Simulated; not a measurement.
**C3H7FS2Si: molecular dynamics**

The plan is to follow the molecule's vibrations and see whether its bonds hold. The start is relaxed first. Runs: 40 steps of 2.5 fs at constant energy (fourth-order Milne integrator), with velocities drawn for 1000 K; 68 steps of 0.5 fs under a Langevin thermostat at 200 K. SMILES of the start: C=C([SiH2]S)SCF.

Program: an electronic-structure code. Level of theory: RKS PBE0-D4/STO-3G. These are calculated values, not measurements.

## 1. The starting structure

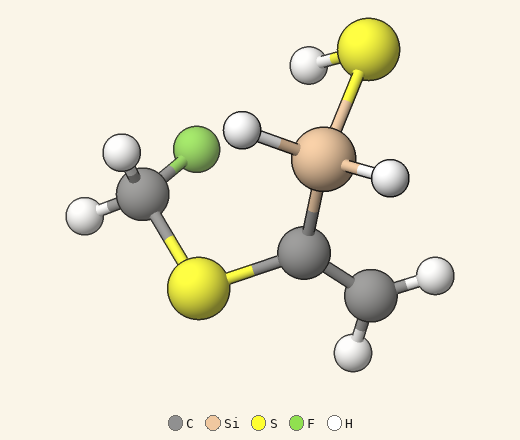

The starting structure, seen from a chosen angle (carbon grey, silicon light orange, sulfur yellow, fluorine green, hydrogen white).

Coordinates:

```xyz
14

C    -1.0230   -1.8634   -0.4220
C    -0.4995   -0.8270    0.2638
Si    1.3068   -0.7371    0.5613
S     2.3669   -0.2844   -1.2988
S    -1.5221    0.3967    0.9497
C    -0.8579    1.9534    0.2725
F    -0.4284    1.7508   -1.0064
H    -0.4556   -2.6053   -0.8903
H    -2.1427   -1.8448   -0.5472
H     1.6631    0.3627    1.5456
H     1.8490   -2.0290    1.1138
H     1.4370    0.6601   -1.6512
H    -0.0509    2.3155    0.8405
H    -1.6557    2.7227    0.2974
```

## 2. Relaxing the start

File input.yaml:

```yaml
crystal:
  periodic: [false, false, false]
  atoms:
    - { symbol: C, position_ang: [-1.023, -1.8634, -0.422] }
    - { symbol: C, position_ang: [-0.4995, -0.827, 0.2638] }
    - { symbol: Si, position_ang: [1.3068, -0.7371, 0.5613] }
    - { symbol: S, position_ang: [2.3669, -0.2844, -1.2988] }
    - { symbol: S, position_ang: [-1.5221, 0.3967, 0.9497] }
    - { symbol: C, position_ang: [-0.8579, 1.9534, 0.2725] }
    - { symbol: F, position_ang: [-0.4284, 1.7508, -1.0064] }
    - { symbol: H, position_ang: [-0.4556, -2.6053, -0.8903] }
    - { symbol: H, position_ang: [-2.1427, -1.8448, -0.5472] }
    - { symbol: H, position_ang: [1.6631, 0.3627, 1.5456] }
    - { symbol: H, position_ang: [1.849, -2.029, 1.1138] }
    - { symbol: H, position_ang: [1.437, 0.6601, -1.6512] }
    - { symbol: H, position_ang: [-0.0509, 2.3155, 0.8405] }
    - { symbol: H, position_ang: [-1.6557, 2.7227, 0.2974] }
basis:
  gaussian: { orbitals: STO-3G }
hamiltonian:
  xc: pbe0
  dispersion: d4
relax:
  f_tol: 0.02
  max_steps: 40
scf:
  lower_state_search: "off"
```

Started as:

```console
$ dft run input.yaml --threads 1 --pin off --max-ram 2048MiB --backend cpu --events-out ev --progress --plain --runs-dir out
```

The log of the run (excerpt; [...] marks lines left out):

```text
Warning: RAYON_NUM_THREADS=1 ignored (pool sized by the plan → 1); use --threads N
[...]
Functional definition: PBE0
[...]
752 factors; integrals over basis functions are off by at most 1.1e-5 eV
[...]
mean field -35064.27508854 eV, -1288.5883420847 hartree, gradient 8.2e-6 eV, S^2 0.000000; 0 other end points of the search recorded, 0 dependent functions left out
[...]
reference -35064.27510791 eV, -1288.5883427965 hartree; 40, 40 occupied and 14, 14 virtual orbitals, 752 factors
relax step   1: F+E_penalty+E_count = -35064.66773869 eV  Δ(F+E_penalty+E_count) = +0.000e0 eV  max|allowed force component| = 3.013e0 eV/Å  Δτ_max = 0.0000 Å  (13 SCF iters, accepted)
[...]
relax step   3: F+E_penalty+E_count = -35065.23405725 eV  Δ(F+E_penalty+E_count) = -2.054e-2 eV  max|allowed force component| = 1.245e0 eV/Å  Δτ_max = 0.1540 Å  (18 SCF iters, accepted)
[...]
relax step   5: F+E_penalty+E_count = -35065.38497638 eV  Δ(F+E_penalty+E_count) = -5.380e-2 eV  max|allowed force component| = 4.062e-1 eV/Å  Δτ_max = 0.1641 Å  (18 SCF iters, accepted)
[...]
relax step   7: F+E_penalty+E_count = -35065.45997413 eV  Δ(F+E_penalty+E_count) = -2.505e-2 eV  max|allowed force component| = 7.395e-1 eV/Å  Δτ_max = 0.1968 Å  (18 SCF iters, accepted)
[...]
relax step   8: F+E_penalty+E_count = -35065.48322335 eV  Δ(F+E_penalty+E_count) = -2.325e-2 eV  max|allowed force component| = 6.408e-1 eV/Å  Δτ_max = 0.2000 Å  (23 SCF iters, accepted)
[...]
relax step   9: F+E_penalty+E_count = -35065.53120134 eV  Δ(F+E_penalty+E_count) = -4.798e-2 eV  max|allowed force component| = 3.410e-1 eV/Å  Δτ_max = 0.0887 Å  (19 SCF iters, accepted)
[...]
752 factors; integrals over basis functions are off by at most 3.1e-5 eV
mean field -35065.13226761 eV, -1288.6198428343 hartree, gradient 2.6e-6 eV, S^2 0.000000; 0 other end points of the search recorded, 0 dependent functions left out
[...]
reference -35065.13228648 eV, -1288.6198435278 hartree; 40, 40 occupied and 14, 14 virtual orbitals, 752 factors
```

## 3. The log goes on: start relaxed

The log, continued (excerpt; [...] marks lines left out):

```text
relax step  10: F+E_penalty+E_count = -35065.53170162 eV  Δ(F+E_penalty+E_count) = -5.003e-4 eV  max|allowed force component| = 3.299e-1 eV/Å  Δτ_max = 0.0854 Å  (18 SCF iters, accepted)
[...]
relax step  16: F+E_penalty+E_count = -35065.54949943 eV  Δ(F+E_penalty+E_count) = -1.432e-4 eV  max|allowed force component| = 2.713e-2 eV/Å  Δτ_max = 0.0203 Å  (20 SCF iters, accepted)
[...]
relax step  17: F+E_penalty+E_count = -35065.54958188 eV  Δ(F+E_penalty+E_count) = -8.245e-5 eV  max|allowed force component| = 1.375e-2 eV/Å  Δτ_max = 0.0199 Å  (20 SCF iters, accepted)
Total energy: -35065.54960064 eV, -1288.6351795404 hartree
Atom 0 at    -1.100946    -2.099401    -0.073495 Å, force    -0.004356     0.005876     0.009816 eV/Å
Atom 1 at    -0.595274    -0.867927     0.082094 Å, force     0.013753    -0.013232     0.006017 eV/Å
[...]
Atom 6 at    -0.024309     2.257569    -1.109948 Å, force    -0.007353    -0.002122     0.011083 eV/Å
Atom 7 at    -0.467603    -2.989190    -0.032386 Å, force    -0.001054     0.008639    -0.006102 eV/Å
Atom 8 at    -2.166047    -2.288992    -0.241335 Å, force     0.000371     0.002234    -0.001458 eV/Å
Atom 9 at     1.436070     0.037098     1.615127 Å, force     0.000267     0.000608     0.001189 eV/Å
Atom 10 at     1.791837    -2.004053     0.531482 Å, force     0.001097    -0.001559    -0.000659 eV/Å
Atom 11 at     1.277082     1.275603    -1.294461 Å, force     0.004062    -0.004983    -0.003017 eV/Å
Atom 12 at     0.105946     1.818208     0.902586 Å, force    -0.009976    -0.001497    -0.008567 eV/Å
Atom 13 at    -1.313697     2.799598     0.399579 Å, force     0.001654     0.002870    -0.000949 eV/Å
Dipole moment:    -0.196247     0.246127     0.292525 e Å
Checks for a lower state left out: stability, starts, cluster_reference, orbital_swaps, neighbouring_geometries, increment
```

It took 68 s on 1 thread of Arm Neoverse V1, shared host; peak memory 0.15 GiB.

Step by step:

```csv
step,energy from step 1 (eV),largest force component (eV/Å)
1,0.0000,3.0125
2,-0.5458,0.8694
3,-0.5663,1.2452
4,-0.6634,0.5427
5,-0.7172,0.4062
6,-0.7672,0.4396
7,-0.7922,0.7395
8,-0.8155,0.6408
9,-0.8635,0.3410
10,-0.8640,0.3299
11,-0.8698,0.3430
12,-0.8802,0.1129
13,-0.8810,0.0484
14,-0.8813,0.0324
15,-0.8816,0.0318
16,-0.8818,0.0271
17,-0.8818,0.0138
```

Step 1 is the start.

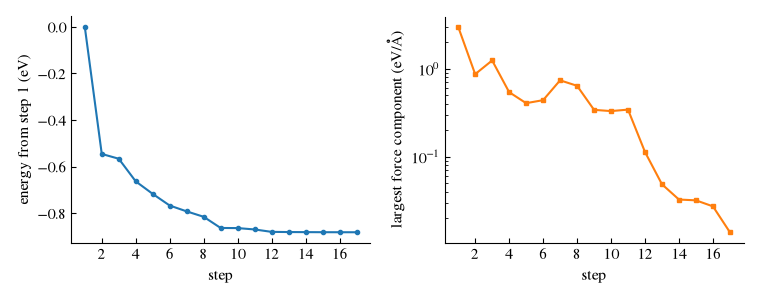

Energy and largest force along the relaxation.

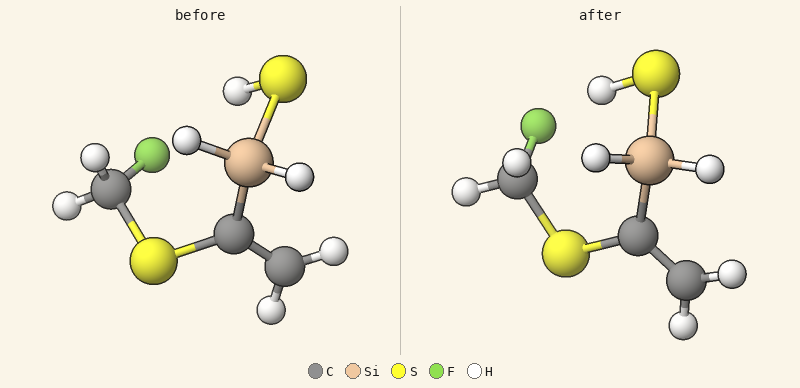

The structure before (left) and after (right), drawn at the same scale.

After: Bond lengths: C1–C2 1.340 Å, C2–Si3 1.877 Å, Si3–S4 2.110 Å, C2–S5 1.787 Å, S5–C6 1.820 Å, C6–F7 1.417 Å, C1–H8 1.093 Å, C1–H9 1.095 Å, Si3–H10 1.451 Å, Si3–H11 1.443 Å, S4–H12 1.372 Å, C6–H13 1.112 Å, C6–H14 1.111 Å. Angles (14 of 20 angles, heavy atoms first): C1–C2–Si3 118.8°, C1–C2–S5 116.6°, Si3–C2–S5 124.6°, C2–Si3–S4 112.4°, C2–S5–C6 102.4°, S5–C6–F7 113.9°, C2–C1–H8 121.7°, C2–C1–H9 123.0°, C2–Si3–H10 107.8°, C2–Si3–H11 107.0°, S4–Si3–H10 112.2°, S4–Si3–H11 109.4°, Si3–S4–H12 92.3°, S5–C6–H13 111.3°.

## 4. Run 1

40 steps of 2.5 fs at constant energy (fourth-order milne integrator), with velocities drawn for 1000 K, from the relaxed start.

File input.yaml:

```yaml
crystal:
  periodic: [false, false, false]
  atoms:
    - { symbol: C, position_ang: [-1.100946, -2.099401, -0.073495] }
    - { symbol: C, position_ang: [-0.595274, -0.867927, 0.082094] }
    - { symbol: Si, position_ang: [1.250639, -0.676544, 0.365935] }
    - { symbol: S, position_ang: [2.218222, 0.278337, -1.247574] }
    - { symbol: S, position_ang: [-1.757711, 0.48815, 0.018574] }
    - { symbol: C, position_ang: [-0.667211, 1.942442, 0.112522] }
    - { symbol: F, position_ang: [-0.024309, 2.257569, -1.109948] }
    - { symbol: H, position_ang: [-0.467603, -2.98919, -0.032386] }
    - { symbol: H, position_ang: [-2.166047, -2.288992, -0.241335] }
    - { symbol: H, position_ang: [1.43607, 0.037098, 1.615127] }
    - { symbol: H, position_ang: [1.791837, -2.004053, 0.531482] }
    - { symbol: H, position_ang: [1.277082, 1.275603, -1.294461] }
    - { symbol: H, position_ang: [0.105946, 1.818208, 0.902586] }
    - { symbol: H, position_ang: [-1.313697, 2.799598, 0.399579] }
basis:
  gaussian: { orbitals: STO-3G }
hamiltonian:
  xc: pbe0
  dispersion: d4
md:
  timestep: 2.5
  n_steps: 40
  ensemble: nve_milne
  temperature: 1000.0
  initial_velocities: maxwell_boltzmann
  seed: 279667
scf:
  lower_state_search: "off"
```

Started as:

```console
$ dft run input.yaml --threads 1 --pin off --max-ram 2048MiB --backend cpu --events-out ev --progress --plain --runs-dir out
```

The log of the run (excerpt; [...] marks lines left out):

```text
Warning: RAYON_NUM_THREADS=1 ignored (pool sized by the plan → 1); use --threads N
[...]
[... 1 set-up line as earlier in the session ...]
[...]
753 factors; integrals over basis functions are off by at most 1.6e-5 eV
[...]
mean field -35065.15042177 eV, -1288.6205099873 hartree, gradient 3.8e-6 eV, S^2 0.000000; 0 other end points of the search recorded, 0 dependent functions left out
[...]
reference -35065.15044066 eV, -1288.6205106815 hartree; 40, 40 occupied and 14, 14 virtual orbitals, 753 factors
md step     0: t =     0.00 fs  T =  1000.0 K  F+E_penalty+E_count = -35065.54958536 eV  E_kin = 1.551120 eV  conserved = -35063.99846537 eV  (14 SCF iters)
[...]
md step    10: t =    25.00 fs  T =  6787.3 K  F+E_penalty+E_count = -35047.44908519 eV  E_kin = 10.527972 eV  conserved = -35036.92111273 eV  (34 SCF iters, 65 dispersion substeps)
[...]
Atom 5 at    -1.295071    -4.042854    -8.265820 Å, force    -0.000188    -0.000004     0.000989 eV/Å
Atom 6 at    -4.313559     1.540547    -0.828014 Å, force     1.913581    -0.898952    -0.395769 eV/Å
Atom 7 at    13.870828   -16.683976    -0.235383 Å, force    -0.001416     0.002515    -0.000362 eV/Å
Atom 8 at  -462.748464     8.573339  -168.082053 Å, force     0.000009    -0.000003     0.000004 eV/Å
Atom 9 at     4.311897    -3.214259    93.615234 Å, force     0.000010     0.000123    -0.000019 eV/Å
Atom 10 at  -108.318035   -68.004275    30.832105 Å, force    -0.000001     0.000006    -0.000005 eV/Å
Atom 11 at    35.163710   -13.162629    -3.066562 Å, force    -0.000290     0.000081     0.000862 eV/Å
Atom 12 at    48.808206   -18.306246    38.532890 Å, force    -0.000270     0.000186    -0.000723 eV/Å
Atom 13 at     0.177177   104.234545   108.096095 Å, force     0.000005    -0.000134    -0.000025 eV/Å
Dipole moment:    20.549941     0.492564    -4.120114 e Å
Checks for a lower state left out: stability, starts, cluster_reference, orbital_swaps, neighbouring_geometries, increment
```

Wall time 12 min (1 thread of Arm Neoverse V1, shared host); peak memory 0.2 GiB.

## 5. Frames and traces

One step in 3; energies are changes from step 0:

```csv
time (fs),T (K),potential energy change (meV/atom),total energy change (meV/atom)
0.0,1000,0.0,0.00
7.5,611,93.8,50.68
15.0,72374,1104.9,9012.69
22.5,44124,1525.6,6303.43
30.0,177608,5036.4,24603.56
37.5,2821164,4343.6,316801.63
45.0,3180165,4776.0,357009.32
52.5,3158795,5342.4,355208.07
60.0,3160797,5094.0,355181.45
67.5,3162281,4669.8,354921.70
75.0,3249185,5150.2,365030.53
82.5,3267353,5088.7,366981.88
90.0,3262914,5514.0,366915.47
97.5,3259649,5957.9,366997.58
100.0,3811952,6058.1,428289.88
```

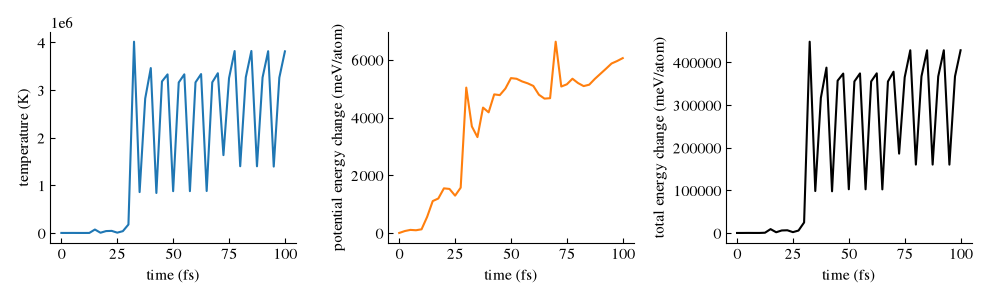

Traces against time; each panel has its own scale.

Bonds that form or break, judged by distance (formed within 1.15 times the sum of covalent radii and held on average over 10 fs, broken when stretched by half; pairs already stretched at the start don't count as bonds):

```csv
time (fs),bond,event
15.0,C1–H8,breaks
15.0,C6–H13,breaks
30.0,Si3–H10,breaks
32.5,C1–H9,breaks
35.0,C6–H14,breaks
37.5,C1–C2,breaks
37.5,Si3–H11,breaks
42.5,S4–H12,breaks
42.5,C6–F7,breaks
47.5,S5–C6,breaks
62.5,S5–F7,forms
90.0,S5–F7,breaks
97.5,Si3–S4,breaks
```

On run 1: The temperature runs away to 4014918 K: the integration has become unstable, and nothing after that is physical.

## 6. Run 2

68 steps of 0.5 fs under a Langevin thermostat at 200 K, from the relaxed start. H is given a mass of 3.016 u.

input.yaml: that of step 4 with these lines changed.

```diff
@@ -23,8 +23,10 @@
 md:
-  timestep: 2.5
-  n_steps: 40
-  ensemble: nve_milne
-  temperature: 1000.0
+  timestep: 0.5
+  n_steps: 68
+  ensemble: nvt_langevin
+  temperature: 200.0
   initial_velocities: maxwell_boltzmann
-  seed: 279667
+  seed: 734526
+  friction: 0.02
+  masses: [{ species: H, mass: 3.016 }]
 scf:
```

Started as:

```console
$ dft run input.yaml --threads 1 --pin off --max-ram 2048MiB --backend cpu --events-out ev --progress --plain --runs-dir out
```

The log of the run (excerpt; [...] marks lines left out):

```text
Warning: RAYON_NUM_THREADS=1 ignored (pool sized by the plan → 1); use --threads N
[...]
[... 1 set-up line as earlier in the session ...]
[...]
753 factors; integrals over basis functions are off by at most 1.6e-5 eV
[...]
mean field -35065.15042177 eV, -1288.6205099873 hartree, gradient 3.8e-6 eV, S^2 0.000000; 0 other end points of the search recorded, 0 dependent functions left out
[...]
reference -35065.15044066 eV, -1288.6205106815 hartree; 40, 40 occupied and 14, 14 virtual orbitals, 753 factors
md step     0: t =     0.00 fs  T =   185.7 K  F+E_penalty+E_count = -35065.54958536 eV  E_kin = 0.336076 eV  (14 SCF iters)
[...]
md step    17: t =     8.50 fs  T =   116.8 K  F+E_penalty+E_count = -35065.39131971 eV  E_kin = 0.211417 eV  (13 SCF iters)
[...]
md step    34: t =    17.00 fs  T =   113.8 K  F+E_penalty+E_count = -35065.28865830 eV  E_kin = 0.205858 eV  (14 SCF iters)
[...]
Atom 5 at    -0.681243     1.945654     0.099153 Å, force    -0.577457    -0.995772     1.391230 eV/Å
Atom 6 at    -0.062246     2.322588    -1.067875 Å, force     0.553718     0.111976    -1.614269 eV/Å
Atom 7 at    -0.629649    -3.040868    -0.084712 Å, force    -0.181419     1.133222     0.123615 eV/Å
Atom 8 at    -2.235214    -2.151417    -0.289913 Å, force     0.054343     0.049077     0.108310 eV/Å
Atom 9 at     1.584548     0.067922     1.544843 Å, force    -0.167116     0.043735     0.212376 eV/Å
Atom 10 at     1.773454    -2.026723     0.505924 Å, force    -0.133892     0.722695    -0.166372 eV/Å
Atom 11 at     1.330306     1.267001    -1.493913 Å, force     0.110565    -0.393717     0.449972 eV/Å
Atom 12 at     0.123388     1.738310     0.857357 Å, force    -0.532069     0.338475     0.028151 eV/Å
Atom 13 at    -1.351921     2.765999     0.425800 Å, force     0.133318     0.196736     0.338623 eV/Å
Dipole moment:    -0.156938     0.222917     0.232215 e Å
Checks for a lower state left out: stability, starts, cluster_reference, orbital_swaps, neighbouring_geometries, increment
```

Wall time 3.8 min (1 thread of Arm Neoverse V1, shared host); peak memory 0.12 GiB.

## 7. What the atoms did

The trajectory, every 4 steps (energies from step 0):

```csv
time (fs),T (K),potential energy change (meV/atom)
0.0,186,0.0
2.0,145,3.6
4.0,123,7.5
6.0,124,7.7
8.0,123,10.1
10.0,104,15.3
12.0,96,17.6
14.0,113,16.8
16.0,120,17.6
18.0,99,19.1
20.0,119,16.7
22.0,127,16.0
24.0,126,18.5
26.0,97,20.1
28.0,114,19.0
30.0,128,17.8
32.0,137,17.8
34.0,125,17.7
```

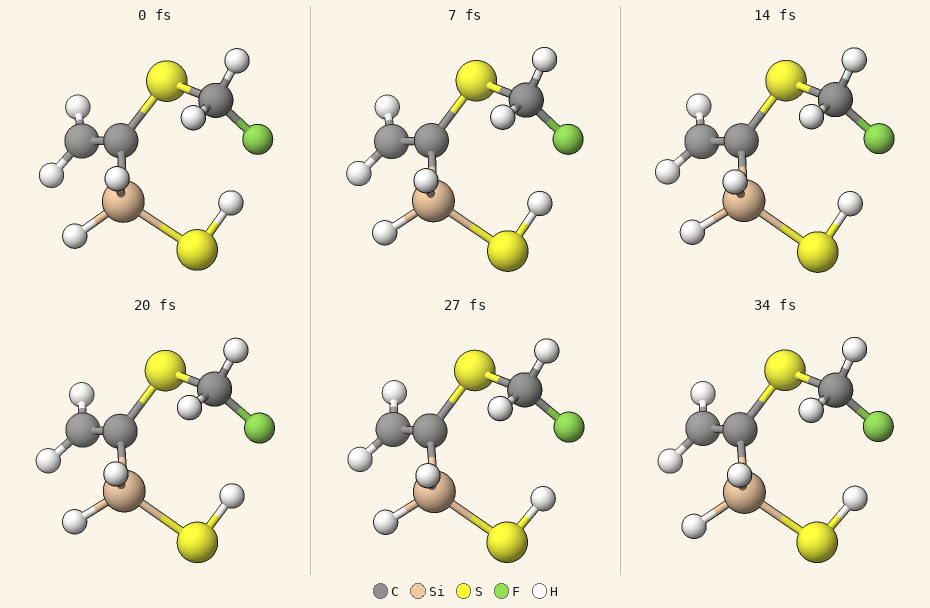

Six frames of the run, seen from a chosen angle. Sticks join atoms within a bonding distance in each frame.

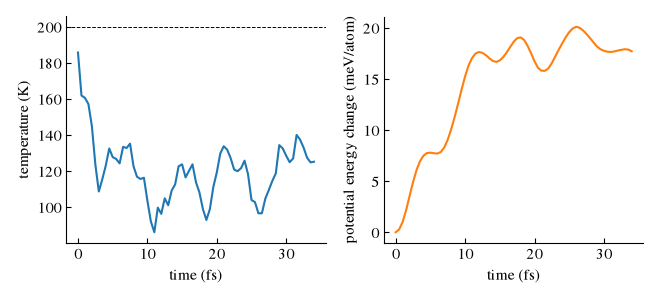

Traces against time; each panel has its own scale. The dashed line is the set temperature.

(Part 1 of 2 ends here.)
